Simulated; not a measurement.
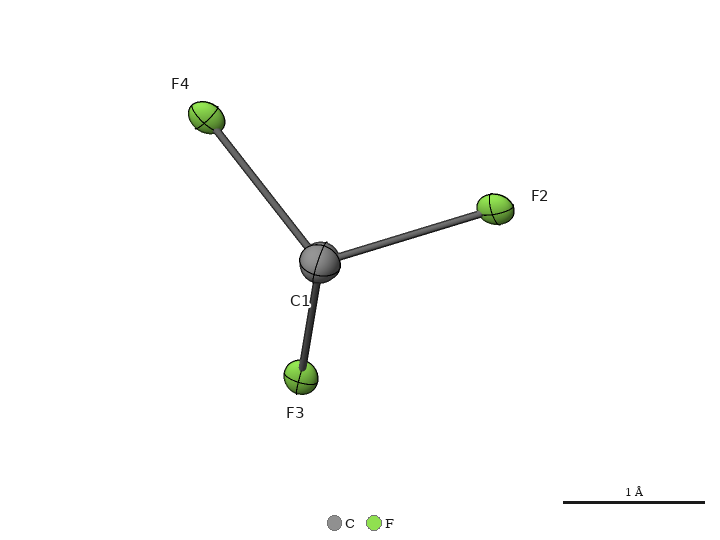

Displacement ellipsoids at the 50 % level, enlarged 3 times, from the internal vibrations of the free molecule (harmonic, no overall translation or rotation; no half-axis is drawn under 0.075 Å). The species is neutral and a spin doublet. Vibrations computed with UKS PBE0-D4/def2-TZVP. Temperature: 200 K.

Question: Which atom moves most?

Answer: C1, with U_eq = 0.0011 Å².

Give the displacement parameters, one line for each set of equivalent atoms.

```tsv
atom	U_eq (Å²)	rms amplitudes (Å)
C1	0.0011	0.032, 0.032, 0.036
F2, F3, F4	0.00056	0.009, 0.027, 0.030
```

Run time: the PBE0-D4/def2-TZVP vibrational analysis behind this (4 atoms in its input) took 19 s of wall time on one NVIDIA H100 GPU, with 2 threads (processor not recorded). The GPU was shared, and the program was a development build.
